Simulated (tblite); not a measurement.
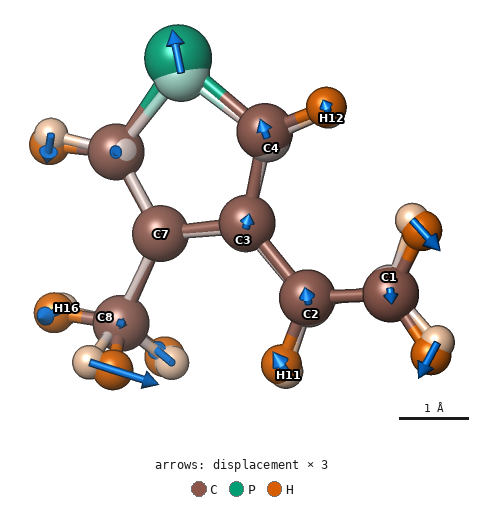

A relaxation of C$_{7}$H$_{8}$P (charge −1). The starting structure is drawn faded, the final one solid; blue arrows show the displacements, magnified 3 times. The two geometries are superimposed by the best rigid fit.

Style: ball-and-stick. Shown at a tilt.

These are results of GFN2-xTB geometry optimisation, gas phase in tblite, not measurements. 

Question: Atoms of which element are displaced furthest, and by how much?

Answer: Hydrogen: up to 0.36 Å, against 0.22 Å for phosphorus.

Question: What happened in the run?

Answer: The atom that moves furthest after the best rigid fit is an H atom (0.36 Å). By element the largest moves are H 0.36 Å, P 0.22 Å, C 0.11 Å. Near-neighbour distances that change, for instance: C–P 1.585 → 1.754 Å, C–P 1.638 → 1.730 Å, C–C 1.378 → 1.422 Å, C–H 1.121 → 1.091 Å. Among the angles between lasting bonds that change: C–P–C 96.9° → 89.3°, C–C–C 120.9° → 127.5°, C–C–H 129.9° → 124.4°. The energy falls by 23.2 kcal/mol in 57 geometry steps. The run took 0.28 s on 1 thread of Arm Neoverse V2, on a shared host.
